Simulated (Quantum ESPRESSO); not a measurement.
# MgBe5: fields calculation (part 1 of 3)

- system: MgBe5 (P6/mmm, 6 atoms in the cell)
- method: Kohn-Sham DFT of a periodic cell, PBEsol, GBRV 1.5 PBEsol, no spin polarisation (Quantum ESPRESSO 7.5)

The structure was made by swapping elements on the sites of another compound; it need not be a known phase.

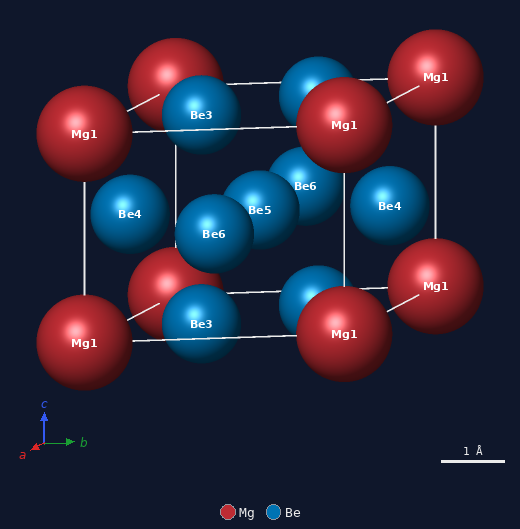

*The input geometry (spheres-only view of the cell of the calculation, seen slightly off an axis; atoms are numbered from 1 in the order of the input). An atom can appear more than once, as a periodic image.*

## The input
```
&CONTROL
  calculation = 'scf'
  prefix = 'pwscf'
  outdir = './tmp'
  pseudo_dir = './pseudo'
  tprnfor = .true.
  tstress = .true.
  disk_io = 'low'
  verbosity = 'high'
/
&SYSTEM
  ibrav = 0
  nat = 6
  ntyp = 2
  ecutwfc = 45
  ecutrho = 360
  nbnd = 22
  occupations = 'tetrahedra'
/
&ELECTRONS
  conv_thr = 1.2d-09
  electron_maxstep = 120
  mixing_beta = 0.5
  mixing_ndim = 4
/
ATOMIC_SPECIES
Mg    24.3050 mg_pbesol_v1.4.uspp.F.UPF
Be     9.0122 be_pbesol_v1.4.uspp.F.UPF
CELL_PARAMETERS angstrom
   4.2360326100    0.0000000000    0.0000000000
  -2.1180163000    3.6685118500    0.0000000000
   0.0000000000    0.0000000000    3.4220539100
ATOMIC_POSITIONS angstrom
Mg     0.0000000000    0.0000000000    0.0000000000
Be    -0.0000000178    2.4456745789    0.0000000000
Be     2.1180163278    1.2228372711    0.0000000000
Be     2.1180163050    0.0000000000    1.7110269550
Be     1.0590081550    1.8342559250    1.7110269550
Be    -1.0590081500    1.8342559250    1.7110269550
K_POINTS automatic
7 7 8 0 0 0
```

## File pp_density.in
```
&INPUTPP
  prefix = 'pwscf'
  outdir = './tmp'
  filplot = 'density.dat'
  plot_num = 0
/
&PLOT
  nfile = 1
  filepp(1) = 'density.dat'
  iflag = 3
  output_format = 6
  fileout = 'density.cube'
/
```

## File pp_potential.in
```
&INPUTPP
  prefix = 'pwscf'
  outdir = './tmp'
  filplot = 'potential.dat'
  plot_num = 11
/
&PLOT
  nfile = 1
  filepp(1) = 'potential.dat'
  iflag = 3
  output_format = 6
  fileout = 'potential.cube'
/
```

## File pp_potential_ks.in
```
&INPUTPP
  prefix = 'pwscf'
  outdir = './tmp'
  filplot = 'potential_ks.dat'
  plot_num = 1
/
&PLOT
  nfile = 1
  filepp(1) = 'potential_ks.dat'
  iflag = 3
  output_format = 6
  fileout = 'potential_ks.cube'
/
```

Run as:
```bash
OMP_NUM_THREADS=1 pw.x -in pw.in > pw.out
OMP_NUM_THREADS=1 pp.x -in pp_density.in > pp_density.out
OMP_NUM_THREADS=1 pp.x -in pp_potential.in > pp_potential.out
OMP_NUM_THREADS=1 pp.x -in pp_potential_ks.in > pp_potential_ks.out
```

## Log
```
This program is part of the open-source Quantum ESPRESSO suite
     for quantum simulation of materials; please cite
         "P. Giannozzi et al., J. Phys.:Condens. Matter 21 395502 (2009);
         "P. Giannozzi et al., J. Phys.:Condens. Matter 29 465901 (2017);
         "P. Giannozzi et al., J. Chem. Phys. 152 154105 (2020);
          URL
     in publications or presentations arising from this work. More details at

     Message from routine iosys:
     BEWARE:  force calculation with tetrahedra (not recommanded)
     Message from routine iosys:
     BEWARE: stress calculation with tetrahedra (not recommanded)
     Message from routine setup:
     using ibrav=0 with symmetry is DISCOURAGED, use correct ibrav instead

     G-vector sticks info
     --------------------
     sticks:   dense  smooth     PW     G-vecs:    dense   smooth      PW
     Sum        1585     805    241                41319    14595    2415

     Using Slab Decomposition

     bravais-lattice index     =            0
     lattice parameter (alat)  =       8.0049  a.u.
     unit-cell volume          =     358.8663 (a.u.)^3
     number of atoms/cell      =            6
     number of atomic types    =            2
     number of electrons       =        30.00
     number of Kohn-Sham states=           22
     kinetic-energy cutoff     =      45.0000  Ry
     charge density cutoff     =     360.0000  Ry
     scf convergence threshold =      1.2E-09
     mixing beta               =       0.5000
     number of iterations used =            4  plain     mixing
     Exchange-correlation= SLA  PW   PSX  PSC
                           (   1   4  10   8   0   0   0)

     celldm(1)=   8.004941  celldm(2)=   0.000000  celldm(3)=   0.000000
     celldm(4)=   0.000000  celldm(5)=   0.000000  celldm(6)=   0.000000

     crystal axes: (cart. coord. in units of alat)
               a(1) = (   1.000000   0.000000   0.000000 )
               a(2) = (  -0.500000   0.866025   0.000000 )
               a(3) = (   0.000000   0.000000   0.807844 )

     reciprocal axes: (cart. coord. in units 2 pi/alat)
               b(1) = (  1.000000  0.577350 -0.000000 )
               b(2) = (  0.000000  1.154701  0.000000 )
               b(3) = (  0.000000 -0.000000  1.237863 )

     PseudoPot. # 1 for Mg read from file:
     mg_pbesol_v1.4.uspp.F.UPF
     Pseudo is Ultrasoft, Zval = 10.0
     Generated by new atomic code, or converted to UPF format
     Using radial grid of  821 points,  7 beta functions with:
                l(1) =   0
                l(2) =   0
                l(3) =   0
                l(4) =   1
                l(5) =   1
                l(6) =   2
                l(7) =   2
     Q(r) pseudized with  8 coefficients,  rinner =    1.200   1.200   1.200
                                                       1.200   1.200

     PseudoPot. # 2 for Be read from file:
     be_pbesol_v1.4.uspp.F.UPF
     Pseudo is Ultrasoft, Zval =  4.0
     Generated by new atomic code, or converted to UPF format
     Using radial grid of  769 points,  6 beta functions with:
                l(1) =   0
                l(2) =   0
                l(3) =   0
                l(4) =   1
                l(5) =   1
                l(6) =   2
     Q(r) pseudized with 10 coefficients,  rinner =    1.000   1.000   1.000
                                                       1.000   1.000

     atomic species   valence    mass     pseudopotential
     Mg               10.00    24.30500     Mg( 1.00)
     Be                4.00     9.01220     Be( 1.00)

     24 Sym. Ops., with inversion, found

                                    s                        frac. trans.

      isym =  1     identity

 cryst.   s( 1) = (     1          0          0      )
                  (     0          1          0      )
                  (     0          0          1      )

 cart.    s( 1) = (  1.0000000  0.0000000  0.0000000 )
                  (  0.0000000  1.0000000  0.0000000 )
                  (  0.0000000  0.0000000  1.0000000 )

      isym =  2     180 deg rotation - cart. axis [0,0,1]

 cryst.   s( 2) = (    -1          0          0      )
                  (     0         -1          0      )
                  (     0          0          1      )

 cart.    s( 2) = ( -1.0000000 -0.0000000  0.0000000 )
                  (  0.0000000 -1.0000000  0.0000000 )
                  (  0.0000000  0.0000000  1.0000000 )

      isym =  3     180 deg rotation - cart. axis [0,1,0]

 cryst.   s( 3) = (    -1          0          0      )
                  (     1          1          0      )
                  (     0          0         -1      )

 cart.    s( 3) = ( -1.0000000  0.0000000  0.0000000 )
                  (  0.0000000  1.0000000  0.0000000 )
                  (  0.0000000  0.0000000 -1.0000000 )

      isym =  4     180 deg rotation - cart. axis [1,0,0]

 cryst.   s( 4) = (     1          0          0      )
                  (    -1         -1          0      )
                  (     0          0         -1      )

 cart.    s( 4) = (  1.0000000 -0.0000000  0.0000000 )
                  (  0.0000000 -1.0000000  0.0000000 )
                  (  0.0000000  0.0000000 -1.0000000 )

      isym =  5      60 deg rotation - cryst. axis [0,0,1]

 cryst.   s( 5) = (     1          1          0      )
                  (    -1          0          0      )
                  (     0          0          1      )

 cart.    s( 5) = (  0.5000000 -0.8660254  0.0000000 )
                  (  0.8660254  0.5000000  0.0000000 )
                  (  0.0000000  0.0000000  1.0000000 )

      isym =  6      60 deg rotation - cryst. axis [0,0,-1]

 cryst.   s( 6) = (     0         -1          0      )
                  (     1          1          0      )
                  (     0          0          1      )

 cart.    s( 6) = (  0.5000000  0.8660254  0.0000000 )
                  ( -0.8660254  0.5000000  0.0000000 )
                  (  0.0000000  0.0000000  1.0000000 )

      isym =  7     120 deg rotation - cryst. axis [0,0,1]

 cryst.   s( 7) = (     0          1          0      )
                  (    -1         -1          0      )
                  (     0          0          1      )

 cart.    s( 7) = ( -0.5000000 -0.8660254  0.0000000 )
                  (  0.8660254 -0.5000000  0.0000000 )
                  (  0.0000000  0.0000000  1.0000000 )

      isym =  8     120 deg rotation - cryst. axis [0,0,-1]

 cryst.   s( 8) = (    -1         -1          0      )
                  (     1          0          0      )
                  (     0          0          1      )

 cart.    s( 8) = ( -0.5000000  0.8660254  0.0000000 )
                  ( -0.8660254 -0.5000000  0.0000000 )
                  (  0.0000000  0.0000000  1.0000000 )

      isym =  9     180 deg rotation - cryst. axis [1,-1,0]

 cryst.   s( 9) = (     0         -1          0      )
                  (    -1          0          0      )
                  (     0          0         -1      )

 cart.    s( 9) = (  0.5000000 -0.8660254  0.0000000 )
                  ( -0.8660254 -0.5000000  0.0000000 )
                  (  0.0000000  0.0000000 -1.0000000 )

      isym = 10     180 deg rotation - cryst. axis [2,1,0]

 cryst.   s(10) = (     1          1          0      )
                  (     0         -1          0      )
                  (     0          0         -1      )

 cart.    s(10) = (  0.5000000  0.8660254  0.0000000 )
                  (  0.8660254 -0.5000000  0.0000000 )
                  (  0.0000000  0.0000000 -1.0000000 )

      isym = 11     180 deg rotation - cryst. axis [0,1,0]

 cryst.   s(11) = (    -1         -1          0      )
                  (     0          1          0      )
                  (     0          0         -1      )

 cart.    s(11) = ( -0.5000000 -0.8660254  0.0000000 )
                  ( -0.8660254  0.5000000  0.0000000 )
                  (  0.0000000  0.0000000 -1.0000000 )

      isym = 12     180 deg rotation - cryst. axis [1,1,0]

 cryst.   s(12) = (     0          1          0      )
                  (     1          0          0      )
                  (     0          0         -1      )

 cart.    s(12) = ( -0.5000000  0.8660254  0.0000000 )
                  (  0.8660254  0.5000000  0.0000000 )
                  (  0.0000000  0.0000000 -1.0000000 )

      isym = 13     inversion

 cryst.   s(13) = (    -1          0          0      )
                  (     0         -1          0      )
                  (     0          0         -1      )

 cart.    s(13) = ( -1.0000000 -0.0000000  0.0000000 )
                  (  0.0000000 -1.0000000  0.0000000 )
                  (  0.0000000  0.0000000 -1.0000000 )

      isym = 14     inv. 180 deg rotation - cart. axis [0,0,1]

 cryst.   s(14) = (     1          0          0      )
                  (     0          1          0      )
                  (     0          0         -1      )

 cart.    s(14) = (  1.0000000  0.0000000  0.0000000 )
                  (  0.0000000  1.0000000  0.0000000 )
                  (  0.0000000  0.0000000 -1.0000000 )

      isym = 15     inv. 180 deg rotation - cart. axis [0,1,0]

 cryst.   s(15) = (     1          0          0      )
                  (    -1         -1          0      )
                  (     0          0          1      )

 cart.    s(15) = (  1.0000000 -0.0000000  0.0000000 )
                  (  0.0000000 -1.0000000  0.0000000 )
                  (  0.0000000  0.0000000  1.0000000 )

      isym = 16     inv. 180 deg rotation - cart. axis [1,0,0]

 cryst.   s(16) = (    -1          0          0      )
                  (     1          1          0      )
                  (     0          0          1      )

 cart.    s(16) = ( -1.0000000  0.0000000  0.0000000 )
                  (  0.0000000  1.0000000  0.0000000 )
                  (  0.0000000  0.0000000  1.0000000 )

      isym = 17     inv.  60 deg rotation - cryst. axis [0,0,1]

 cryst.   s(17) = (    -1         -1          0      )
                  (     1          0          0      )
                  (     0          0         -1      )

 cart.    s(17) = ( -0.5000000  0.8660254  0.0000000 )
                  ( -0.8660254 -0.5000000  0.0000000 )
                  (  0.0000000  0.0000000 -1.0000000 )

      isym = 18     inv.  60 deg rotation - cryst. axis [0,0,-1]

 cryst.   s(18) = (     0          1          0      )
                  (    -1         -1          0      )
                  (     0          0         -1      )

 cart.    s(18) = ( -0.5000000 -0.8660254  0.0000000 )
                  (  0.8660254 -0.5000000  0.0000000 )
                  (  0.0000000  0.0000000 -1.0000000 )

      isym = 19     inv. 120 deg rotation - cryst. axis [0,0,1]

 cryst.   s(19) = (     0         -1          0      )
                  (     1          1          0      )
                  (     0          0         -1      )

 cart.    s(19) = (  0.5000000  0.8660254  0.0000000 )
                  ( -0.8660254  0.5000000  0.0000000 )
                  (  0.0000000  0.0000000 -1.0000000 )

      isym = 20     inv. 120 deg rotation - cryst. axis [0,0,-1]

 cryst.   s(20) = (     1          1          0      )
                  (    -1          0          0      )
                  (     0          0         -1      )

 cart.    s(20) = (  0.5000000 -0.8660254  0.0000000 )
                  (  0.8660254  0.5000000  0.0000000 )
                  (  0.0000000  0.0000000 -1.0000000 )

      isym = 21     inv. 180 deg rotation - cryst. axis [1,-1,0]

 cryst.   s(21) = (     0          1          0      )
                  (     1          0          0      )
                  (     0          0          1      )

 cart.    s(21) = ( -0.5000000  0.8660254  0.0000000 )
                  (  0.8660254  0.5000000  0.0000000 )
                  (  0.0000000  0.0000000  1.0000000 )

      isym = 22     inv. 180 deg rotation - cryst. axis [2,1,0]

 cryst.   s(22) = (    -1         -1          0      )
                  (     0          1          0      )
                  (     0          0          1      )

 cart.    s(22) = ( -0.5000000 -0.8660254  0.0000000 )
                  ( -0.8660254  0.5000000  0.0000000 )
                  (  0.0000000  0.0000000  1.0000000 )

      isym = 23     inv. 180 deg rotation - cryst. axis [0,1,0]

 cryst.   s(23) = (     1          1          0      )
                  (     0         -1          0      )
                  (     0          0          1      )

 cart.    s(23) = (  0.5000000  0.8660254  0.0000000 )
                  (  0.8660254 -0.5000000  0.0000000 )
                  (  0.0000000  0.0000000  1.0000000 )

      isym = 24     inv. 180 deg rotation - cryst. axis [1,1,0]

 cryst.   s(24) = (     0         -1          0      )
                  (    -1          0          0      )
                  (     0          0          1      )

 cart.    s(24) = (  0.5000000 -0.8660254  0.0000000 )
                  ( -0.8660254 -0.5000000  0.0000000 )
                  (  0.0000000  0.0000000  1.0000000 )

   Cartesian axes

     site n.     atom                  positions (alat units)
         1        Mg     tau(   1) = (   0.0000000   0.0000000   0.0000000  )
         2        Be     tau(   2) = (  -0.0000000   0.5773503   0.0000000  )
         3        Be     tau(   3) = (   0.5000000   0.2886751   0.0000000  )
         4        Be     tau(   4) = (   0.5000000   0.0000000   0.4039220  )
         5        Be     tau(   5) = (   0.2500000   0.4330127   0.4039220  )
         6        Be     tau(   6) = (  -0.2500000   0.4330127   0.4039220  )

   Crystallographic axes

     site n.     atom                  positions (cryst. coord.)
         1        Mg     tau(   1) = (  0.0000000  0.0000000  0.0000000  )
         2        Be     tau(   2) = (  0.3333333  0.6666667  0.0000000  )
         3        Be     tau(   3) = (  0.6666667  0.3333333  0.0000000  )
         4        Be     tau(   4) = (  0.5000000  0.0000000  0.5000000  )
         5        Be     tau(   5) = (  0.5000000  0.5000000  0.5000000  )
         6        Be     tau(   6) = (  0.0000000  0.5000000  0.5000000  )

     number of k points=    40 (tetrahedron method)
                       cart. coord. in units 2pi/alat
        k(    1) = (   0.0000000   0.0000000   0.0000000), wk =   0.0051020
        k(    2) = (   0.0000000   0.0000000   0.1547328), wk =   0.0102041
        k(    3) = (   0.0000000   0.0000000   0.3094657), wk =   0.0102041
        k(    4) = (   0.0000000   0.0000000   0.4641985), wk =   0.0102041
        k(    5) = (   0.0000000   0.0000000  -0.6189313), wk =   0.0051020
        k(    6) = (   0.0000000   0.1649572   0.0000000), wk =   0.0306122
        k(    7) = (   0.0000000   0.1649572   0.1547328), wk =   0.0612245
        k(    8) = (   0.0000000   0.1649572   0.3094657), wk =   0.0612245
        k(    9) = (   0.0000000   0.1649572   0.4641985), wk =   0.0612245
        k(   10) = (   0.0000000   0.1649572  -0.6189313), wk =   0.0306122
        k(   11) = (   0.0000000   0.3299144   0.0000000), wk =   0.0306122
        k(   12) = (   0.0000000   0.3299144   0.1547328), wk =   0.0612245
        k(   13) = (   0.0000000   0.3299144   0.3094657), wk =   0.0612245
        k(   14) = (   0.0000000   0.3299144   0.4641985), wk =   0.0612245
        k(   15) = (   0.0000000   0.3299144  -0.6189313), wk =   0.0306122
        k(   16) = (   0.0000000   0.4948717   0.0000000), wk =   0.0306122
        k(   17) = (   0.0000000   0.4948717   0.1547328), wk =   0.0612245
        k(   18) = (   0.0000000   0.4948717   0.3094657), wk =   0.0612245
        k(   19) = (   0.0000000   0.4948717   0.4641985), wk =   0.0612245
        k(   20) = (   0.0000000   0.4948717  -0.6189313), wk =   0.0306122
        k(   21) = (   0.1428571   0.2474358   0.0000000), wk =   0.0306122
        k(   22) = (   0.1428571   0.2474358   0.1547328), wk =   0.0612245
        k(   23) = (   0.1428571   0.2474358   0.3094657), wk =   0.0612245
        k(   24) = (   0.1428571   0.2474358   0.4641985), wk =   0.0612245
        k(   25) = (   0.1428571   0.2474358  -0.6189313), wk =   0.0306122
        k(   26) = (   0.1428571   0.4123930   0.0000000), wk =   0.0612245
        k(   27) = (   0.1428571   0.4123930   0.1547328), wk =   0.1224490
        k(   28) = (   0.1428571   0.4123930   0.3094657), wk =   0.1224490
        k(   29) = (   0.1428571   0.4123930   0.4641985), wk =   0.1224490
        k(   30) = (   0.1428571   0.4123930  -0.6189313), wk =   0.0612245
        k(   31) = (   0.1428571   0.5773503   0.0000000), wk =   0.0306122
        k(   32) = (   0.1428571   0.5773503   0.1547328), wk =   0.0612245
        k(   33) = (   0.1428571   0.5773503   0.3094657), wk =   0.0612245
        k(   34) = (   0.1428571   0.5773503   0.4641985), wk =   0.0612245
        k(   35) = (   0.1428571   0.5773503  -0.6189313), wk =   0.0306122
        k(   36) = (   0.2857143   0.4948717   0.0000000), wk =   0.0306122
        k(   37) = (   0.2857143   0.4948717   0.1547328), wk =   0.0612245
        k(   38) = (   0.2857143   0.4948717   0.3094657), wk =   0.0612245
        k(   39) = (   0.2857143   0.4948717   0.4641985), wk =   0.0612245
        k(   40) = (   0.2857143   0.4948717  -0.6189313), wk =   0.0306122
```

The Quantum ESPRESSO run behind this (6 atoms in its input) needed 15 s on one thread of AMD EPYC 9R45 (Zen 5). The host was shared with other jobs, which can slow a run.
